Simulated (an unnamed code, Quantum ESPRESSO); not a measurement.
# Band offsets of the CdS/Ge(110) superlattice, 5 + 5 layers, a = 5.733 Å, part 3 of 7

Wanted: the band alignment of the CdS/Ge(110) superlattice, 5 + 5 layers, a = 5.733 Å.

Quantum ESPRESSO 7.5; plane-wave DFT, LDA, GBRV ultrasoft pseudopotentials; cross-check by the unnamed code with PAW datasets.

So far. Step 3 (SCF with pw.x of bulk CdS): The run needed 8 iterations to bring the estimated error under 1e-07 Ry.

### Step 7. Ground state of bulk Ge

System of this step: Ge, diamond at a = 5.733 Å. The structure is cubic, space group Fd-3m (No. 227). Conventional cell: a = 5.733 Å, b = 5.733 Å, c = 5.733 Å, α = 90.00°, β = 90.00°, γ = 90.00°. Nearest to Ge lie 4 Ge at 2.48 Å.

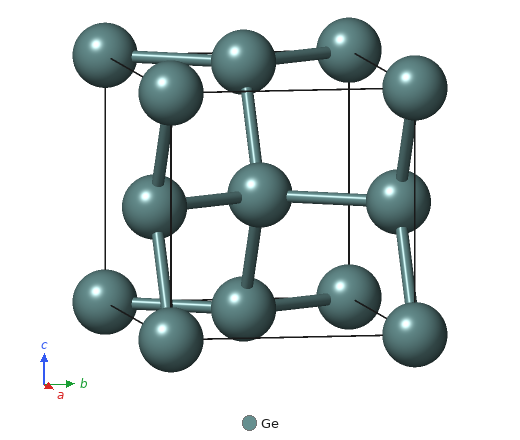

The cell of this step (germanium teal). Some periodic images of atoms are drawn too.

b.in

```
&control
  prefix = 'b'
  outdir = './out'
  pseudo_dir = './pseudo'
  calculation = 'scf'
  tprnfor = .true.
/
&system
  ibrav = 0
  nat = 4
  ntyp = 1
  ecutwfc = 40
  ecutrho = 200
  occupations = 'smearing'
  smearing = 'fd'
  degauss = 0.002
/
&electrons
  conv_thr = 1e-07
  mixing_beta = 0.5
  electron_maxstep = 120
/
ATOMIC_SPECIES
  Ge  72.6300  ge_lda_v1.4.uspp.F.UPF
CELL_PARAMETERS angstrom
  5.73300000000000 0.00000000000000 0.00000000000000
  0.00000000000000 4.05384317654248 0.00000000000000
  0.00000000000000 0.00000000000000 4.05384317654248
ATOMIC_POSITIONS crystal
  Ge  0.000000000000 0.000000000000 0.000000000000
  Ge  0.250000000000 0.500000000000 0.000000000000
  Ge  0.500000000000 0.500000000000 0.500000000000
  Ge  0.750000000000 0.000000000000 0.500000000000
K_POINTS automatic
  6 8 8 0 0 0
```

On the command line:

```
> OMP_NUM_THREADS=1 mpirun -n 4 pw.x -nk 4 -in b.in > b.out
```

Log:

```text
[banner, memory and clock lines left out]
Program PWSCF v.7.5 starts

          URL

     Found identity + ( -0.5000 -0.5000 -0.5000) symmetry
     This is a supercell, fractional translations are disabled
     Message from routine setup:
     using ibrav=0 with symmetry is DISCOURAGED, use correct ibrav instead

     G-vector sticks info

     bravais-lattice index     =            0
     lattice parameter (alat)  =      10.8338  a.u.
     unit-cell volume          =     635.7882 (a.u.)^3
     number of atoms/cell      =            4
     number of atomic types    =            1
     number of electrons       =        56.00
     number of Kohn-Sham states=           34
     kinetic-energy cutoff     =      40.0000  Ry
     charge density cutoff     =     200.0000  Ry
     scf convergence threshold =      1.0E-07
     mixing beta               =       0.5000
     number of iterations used =            8  plain     mixing
     Exchange-correlation=  SLA  PZ   NOGX NOGC
                           (   1   1   0   0   0   0   0)

     celldm(1)=  10.833800  celldm(2)=   0.000000  celldm(3)=   0.000000
     celldm(4)=   0.000000  celldm(5)=   0.000000  celldm(6)=   0.000000

     crystal axes: (cart. coord. in units of alat)
               a(1) = (   1.000000   0.000000   0.000000 )
               a(2) = (   0.000000   0.707107   0.000000 )
               a(3) = (   0.000000   0.000000   0.707107 )

     reciprocal axes: (cart. coord. in units 2 pi/alat)
               b(1) = (  1.000000  0.000000  0.000000 )
               b(2) = (  0.000000  1.414214  0.000000 )
               b(3) = (  0.000000  0.000000  1.414214 )

     PseudoPot. # 1 for Ge read from file:
     ./pseudo/ge_lda_v1.4.uspp.F.UPF
     Pseudo is Ultrasoft + core correction, Zval = 14.0
     Generated by new atomic code, or converted to UPF format
     Using radial grid of  873 points,  6 beta functions with:
                l(1) =   0
                l(2) =   0
                l(3) =   1
                l(4) =   1
                l(5) =   2
                l(6) =   2
     Q(r) pseudized with  8 coefficients,  rinner =    1.400   1.400   1.400
                                                       1.400   1.400

     atomic species   valence    mass     pseudopotential
     Ge               14.00    72.63000     Ge( 1.00)

      8 Sym. Ops. (no inversion) found

   Cartesian axes

     site n.     atom                  positions (alat units)
         1        Ge     tau(   1) = (   0.0000000   0.0000000   0.0000000  )
         2        Ge     tau(   2) = (   0.2500000   0.3535534   0.0000000  )
         3        Ge     tau(   3) = (   0.5000000   0.3535534   0.3535534  )
         4        Ge     tau(   4) = (   0.7500000   0.0000000   0.3535534  )

     number of k points=    60  Fermi-Dirac smearing, width (Ry)=  0.0020
                       cart. coord. in units 2pi/alat
        k(    1) = (   0.0000000   0.0000000   0.0000000), wk =   0.0052083
        k(    2) = (   0.0000000   0.0000000   0.1767767), wk =   0.0208333
        k(    3) = (   0.0000000   0.0000000   0.3535534), wk =   0.0208333
        k(    4) = (   0.0000000   0.0000000   0.5303301), wk =   0.0208333
        k(    5) = (   0.0000000   0.0000000  -0.7071068), wk =   0.0104167
        k(    6) = (   0.0000000   0.1767767   0.1767767), wk =   0.0208333
        k(    7) = (   0.0000000   0.1767767   0.3535534), wk =   0.0416667
        k(    8) = (   0.0000000   0.1767767   0.5303301), wk =   0.0416667
        k(    9) = (   0.0000000   0.1767767  -0.7071068), wk =   0.0208333
        k(   10) = (   0.0000000   0.3535534   0.3535534), wk =   0.0208333
        k(   11) = (   0.0000000   0.3535534   0.5303301), wk =   0.0416667
        k(   12) = (   0.0000000   0.3535534  -0.7071068), wk =   0.0208333
        k(   13) = (   0.0000000   0.5303301   0.5303301), wk =   0.0208333
        k(   14) = (   0.0000000   0.5303301  -0.7071068), wk =   0.0208333
        k(   15) = (   0.0000000  -0.7071068  -0.7071068), wk =   0.0052083
        k(   16) = (   0.1666667   0.0000000   0.0000000), wk =   0.0104167
        k(   17) = (   0.1666667   0.0000000   0.1767767), wk =   0.0416667
        k(   18) = (   0.1666667   0.0000000   0.3535534), wk =   0.0416667
        k(   19) = (   0.1666667   0.0000000   0.5303301), wk =   0.0416667
        k(   20) = (   0.1666667   0.0000000  -0.7071068), wk =   0.0208333
        k(   21) = (   0.1666667   0.1767767   0.1767767), wk =   0.0416667
        k(   22) = (   0.1666667   0.1767767   0.3535534), wk =   0.0833333
        k(   23) = (   0.1666667   0.1767767   0.5303301), wk =   0.0833333
        k(   24) = (   0.1666667   0.1767767  -0.7071068), wk =   0.0416667
        k(   25) = (   0.1666667   0.3535534   0.3535534), wk =   0.0416667
        k(   26) = (   0.1666667   0.3535534   0.5303301), wk =   0.0833333
        k(   27) = (   0.1666667   0.3535534  -0.7071068), wk =   0.0416667
        k(   28) = (   0.1666667   0.5303301   0.5303301), wk =   0.0416667
        k(   29) = (   0.1666667   0.5303301  -0.7071068), wk =   0.0416667
        k(   30) = (   0.1666667  -0.7071068  -0.7071068), wk =   0.0104167
        k(   31) = (   0.3333333   0.0000000   0.0000000), wk =   0.0104167
        k(   32) = (   0.3333333   0.0000000   0.1767767), wk =   0.0416667
        k(   33) = (   0.3333333   0.0000000   0.3535534), wk =   0.0416667
        k(   34) = (   0.3333333   0.0000000   0.5303301), wk =   0.0416667
        k(   35) = (   0.3333333   0.0000000  -0.7071068), wk =   0.0208333
        k(   36) = (   0.3333333   0.1767767   0.1767767), wk =   0.0416667
        k(   37) = (   0.3333333   0.1767767   0.3535534), wk =   0.0833333
        k(   38) = (   0.3333333   0.1767767   0.5303301), wk =   0.0833333
        k(   39) = (   0.3333333   0.1767767  -0.7071068), wk =   0.0416667
        k(   40) = (   0.3333333   0.3535534   0.3535534), wk =   0.0416667
        k(   41) = (   0.3333333   0.3535534   0.5303301), wk =   0.0833333
        k(   42) = (   0.3333333   0.3535534  -0.7071068), wk =   0.0416667
        k(   43) = (   0.3333333   0.5303301   0.5303301), wk =   0.0416667
        k(   44) = (   0.3333333   0.5303301  -0.7071068), wk =   0.0416667
        k(   45) = (   0.3333333  -0.7071068  -0.7071068), wk =   0.0104167
        k(   46) = (  -0.5000000   0.0000000   0.0000000), wk =   0.0052083
        k(   47) = (  -0.5000000   0.0000000   0.1767767), wk =   0.0208333
        k(   48) = (  -0.5000000   0.0000000   0.3535534), wk =   0.0208333
        k(   49) = (  -0.5000000   0.0000000   0.5303301), wk =   0.0208333
[...]
-17.0859 -17.0811 -17.0743 -17.0737 -17.0569 -17.0309 -17.0159 -17.0085
   -16.9283 -16.9269 -16.9248 -16.9155  -2.4560  -1.7979  -0.3916   0.3841
     3.4093   3.9788   4.8868   5.1857   8.9906  10.2201  10.6031  12.1757
    12.3783  14.0074

          k = 0.3333 0.5303-0.7071 (  2718 PWs)   bands (ev):

   -17.2454 -17.2454 -17.2365 -17.2365 -17.1491 -17.1491 -17.0993 -17.0993
   -17.0883 -17.0883 -17.0629 -17.0629 -17.0479 -17.0479 -17.0166 -17.0166
   -16.9267 -16.9266 -16.9184 -16.9184  -1.8542  -1.8541  -0.3242  -0.3242
     3.7293   3.7293   4.7423   4.7423   9.4870   9.4870  11.2821  11.2821
    13.0179  13.0180

          k = 0.3333-0.7071-0.7071 (  2736 PWs)   bands (ev):

   -17.2423 -17.2423 -17.2423 -17.2423 -17.1274 -17.1274 -17.1274 -17.1274
   -17.0685 -17.0685 -17.0684 -17.0684 -17.0362 -17.0362 -17.0361 -17.0361
   -16.9208 -16.9208 -16.9208 -16.9208  -1.0952  -1.0951  -1.0951  -1.0951
     4.0714   4.0714   4.0714   4.0714  10.2243  10.2243  10.2243  10.2243
    13.9608  13.9608

          k =-0.5000 0.0000 0.0000 (  2710 PWs)   bands (ev):

   -17.2187 -17.2187 -17.2187 -17.2187 -17.2063 -17.2063 -17.1370 -17.1369
   -17.1064 -17.1064 -17.0563 -17.0563 -16.9954 -16.9953 -16.9558 -16.9558
   -16.9527 -16.9527 -16.9527 -16.9527  -3.9146  -3.9146   2.8273   2.8273
     5.6977   5.6977   5.6977   5.6977   8.6088   8.6088  10.1753  10.1753
    13.2714  13.2714

          k =-0.5000 0.0000 0.1768 (  2702 PWs)   bands (ev):

   -17.2263 -17.2263 -17.2196 -17.2196 -17.1959 -17.1959 -17.1358 -17.1358
   -17.1096 -17.1096 -17.0509 -17.0509 -16.9979 -16.9979 -16.9720 -16.9720
   -16.9507 -16.9507 -16.9406 -16.9405  -3.8074  -3.8074   2.4610   2.4610
     5.4690   5.4690   5.7720   5.7721   9.1674   9.1674  10.3501  10.3501
    12.5588  12.9696

          k =-0.5000 0.0000 0.3536 (  2708 PWs)   bands (ev):

   -17.2306 -17.2306 -17.2216 -17.2216 -17.1852 -17.1852 -17.1332 -17.1332
   -17.1183 -17.1183 -17.0357 -17.0357 -17.0033 -17.0033 -16.9877 -16.9877
   -16.9467 -16.9467 -16.9352 -16.9352  -3.5076  -3.5076   1.5356   1.5356
     5.4887   5.4887   5.9672   5.9673   9.0634   9.0635  10.8317  10.8317
    12.2718  12.2718

          k =-0.5000 0.0000 0.5303 (  2732 PWs)   bands (ev):

   -17.2276 -17.2275 -17.2235 -17.2235 -17.1832 -17.1832 -17.1308 -17.1307
   -17.1273 -17.1273 -17.0176 -17.0176 -17.0081 -17.0081 -16.9966 -16.9966
   -16.9434 -16.9433 -16.9381 -16.9380  -3.1126  -3.1126   0.5889   0.5889
     5.9099   5.9099   6.1915   6.1915   8.1587   8.1587  11.1579  11.1579
    11.6047  11.6047

          k =-0.5000 0.0000-0.7071 (  2760 PWs)   bands (ev):

   -17.2243 -17.2242 -17.2239 -17.2239 -17.1856 -17.1856 -17.1306 -17.1305
   -17.1298 -17.1297 -17.0108 -17.0107 -17.0099 -17.0099 -16.9967 -16.9967
   -16.9421 -16.9421 -16.9418 -16.9418  -2.8962  -2.8962   0.1662   0.1663
     6.2954   6.2954   6.2958   6.2958   7.5673   7.5673  11.3319  11.3319
    11.3323  11.3323

          k =-0.5000 0.1768 0.1768 (  2718 PWs)   bands (ev):

   -17.2275 -17.2275 -17.2257 -17.2257 -17.1862 -17.1862 -17.1351 -17.1351
   -17.1104 -17.1104 -17.0471 -17.0471 -17.0009 -17.0009 -16.9836 -16.9835
   -16.9444 -16.9444 -16.9377 -16.9377  -3.6992  -3.6992   2.2258   2.2258
     4.9034   4.9034   6.0887   6.0887   9.9206   9.9207  10.1655  10.1655
    12.2096  12.2096

          k =-0.5000 0.1768 0.3536 (  2728 PWs)   bands (ev):

   -17.2321 -17.2321 -17.2282 -17.2282 -17.1747 -17.1747 -17.1331 -17.1331
   -17.1135 -17.1134 -17.0360 -17.0360 -17.0072 -17.0072 -16.9996 -16.9996
   -16.9387 -16.9386 -16.9339 -16.9338  -3.3959  -3.3959   1.4722   1.4722
     4.6593   4.6593   6.2826   6.2826   9.4442   9.4442  11.0434  11.0434
    12.2396  12.2396

          k =-0.5000 0.1768 0.5303 (  2726 PWs)   bands (ev):

   -17.2328 -17.2327 -17.2281 -17.2281 -17.1726 -17.1725 -17.1292 -17.1291
   -17.1184 -17.1184 -17.0240 -17.0239 -17.0108 -17.0108 -17.0089 -17.0088
   -16.9363 -16.9363 -16.9344 -16.9344  -2.9938  -2.9937   0.5829   0.5829
     4.9188   4.9189   6.2475   6.2475   8.8332   8.8332  11.3343  11.3343
    11.7362  11.7362

          k =-0.5000 0.1768-0.7071 (  2720 PWs)   bands (ev):

   -17.2329 -17.2328 -17.2264 -17.2264 -17.1746 -17.1745 -17.1248 -17.1248
   -17.1228 -17.1227 -17.0207 -17.0207 -17.0158 -17.0158 -17.0047 -17.0047
   -16.9386 -16.9386 -16.9334 -16.9334  -2.7711  -2.7711   0.1680   0.1680
     5.1911   5.1911   6.0658   6.0658   8.6647   8.6647  11.0965  11.0965
    11.8288  11.8288

          k =-0.5000 0.3536 0.3536 (  2720 PWs)   bands (ev):

   -17.2387 -17.2387 -17.2317 -17.2317 -17.1619 -17.1619 -17.1279 -17.1278
   -17.1041 -17.1041 -17.0392 -17.0392 -17.0213 -17.0213 -17.0102 -17.0102
   -16.9318 -16.9317 -16.9286 -16.9285  -3.0800  -3.0800   1.1210   1.1210
     3.9317   3.9317   6.2019   6.2019   9.4278   9.4278  12.3012  12.3012
    12.5257  12.5257

          k =-0.5000 0.3536 0.5303 (  2712 PWs)   bands (ev):

   -17.2424 -17.2424 -17.2325 -17.2325 -17.1580 -17.1580 -17.1174 -17.1174
   -17.0995 -17.0994 -17.0475 -17.0474 -17.0288 -17.0288 -17.0131 -17.0131
   -16.9311 -16.9311 -16.9235 -16.9234  -2.6503  -2.6503   0.4524   0.4524
     3.8854   3.8854   5.7522   5.7522   9.5451   9.5451  11.5691  11.5691
    12.9206  12.9206

          k =-0.5000 0.3536-0.7071 (  2748 PWs)   bands (ev):

   -17.2432 -17.2431 -17.2324 -17.2324 -17.1577 -17.1577 -17.1117 -17.1117
   -17.1004 -17.1003 -17.0509 -17.0509 -17.0305 -17.0305 -17.0126 -17.0126
   -16.9315 -16.9315 -16.9220 -16.9220  -2.4021  -2.4021   0.0717   0.0717
     4.0398   4.0398   5.4323   5.4323   9.8187   9.8187  10.9806  10.9806
    13.2288  13.2288

          k =-0.5000 0.5303 0.5303 (  2714 PWs)   bands (ev):

   -17.2465 -17.2465 -17.2370 -17.2370 -17.1464 -17.1464 -17.1009 -17.1009
   -17.0782 -17.0782 -17.0748 -17.0748 -17.0442 -17.0442 -17.0195 -17.0194
   -16.9262 -16.9262 -16.9181 -16.9180  -2.1499  -2.1498   0.0130   0.0130
     3.5306   3.5307   5.0354   5.0354  10.1537  10.1537  11.9920  11.9920
    12.4436  12.4436

          k =-0.5000 0.5303-0.7071 (  2724 PWs)   bands (ev):

   -17.2469 -17.2469 -17.2393 -17.2393 -17.1397 -17.1396 -17.0952 -17.0952
   -17.0832 -17.0832 -17.0715 -17.0715 -17.0496 -17.0496 -17.0247 -17.0247
   -16.9240 -16.9240 -16.9171 -16.9170  -1.8136  -1.8136  -0.3522  -0.3521
     3.6078   3.6078   4.6149   4.6149  10.7661  10.7661  11.3410  11.3410
    13.0318  13.0318

          k =-0.5000-0.7071-0.7071 (  2696 PWs)   bands (ev):

   -17.2449 -17.2448 -17.2448 -17.2448 -17.1163 -17.1163 -17.1163 -17.1162
   -17.0717 -17.0717 -17.0716 -17.0716 -17.0440 -17.0439 -17.0439 -17.0439
   -16.9185 -16.9185 -16.9185 -16.9185  -1.0730  -1.0730  -1.0730  -1.0730
     3.9062   3.9062   3.9062   3.9062  11.7165  11.7165  11.7165  11.7166
    12.2575  12.2575

     the Fermi energy is     7.5838 ev

!    total energy              =    -852.33673425 Ry
     estimated scf accuracy    <       0.00000003 Ry
     smearing contrib. (-TS)   =      -0.00006134 Ry
     internal energy E=F+TS    =    -852.33667291 Ry

     The total energy is F=E-TS. E is the sum of the following terms:
     one-electron contribution =    -566.84259517 Ry
     hartree contribution      =     333.31691412 Ry
     xc contribution           =    -228.98934881 Ry
     ewald contribution        =    -389.82164306 Ry

     convergence has been achieved in   6 iterations

     Forces acting on atoms (cartesian axes, Ry/au):

     atom    1 type  1   force =     0.00000000    0.00000000    0.00000000
     atom    2 type  1   force =     0.00002197    0.00000000    0.00000000
     atom    3 type  1   force =     0.00000000    0.00000000    0.00000000
     atom    4 type  1   force =    -0.00002197    0.00000000    0.00000000

     Total force =     0.000031     Total SCF correction =     0.000049
     SCF correction compared to forces is large: reduce conv_thr to get better values

     XML data file, charge density, pseudopotentials, collected wavefunctions

```

Hardware: 4 MPI ranks of Arm Neoverse V1, shared host.

Numbers from this step:

| Quantity | Value |
| --- | --- |
| free energy | -11596.6320 eV |
| energy at zero smearing | -11596.6316 eV |
| Fermi energy | 7.584 eV |

[end of part 3 of 7]

[Logs are printed without paths, hosts, clocks, repeated set-up lines and the standing remarks that a program may print on its own settings, such as how far it seeks lower states.]

[Hosts, paths, dates, database ids (printed as entryN), source tags and the programs' standing remarks are cut or masked in the printed files.]

[Maps of the electrostatic potential energy from the unnamed code leave out the sawtooth potential of an applied field or a dipole correction, so their vacuum need not be flat; planar profiles and work functions include it.]
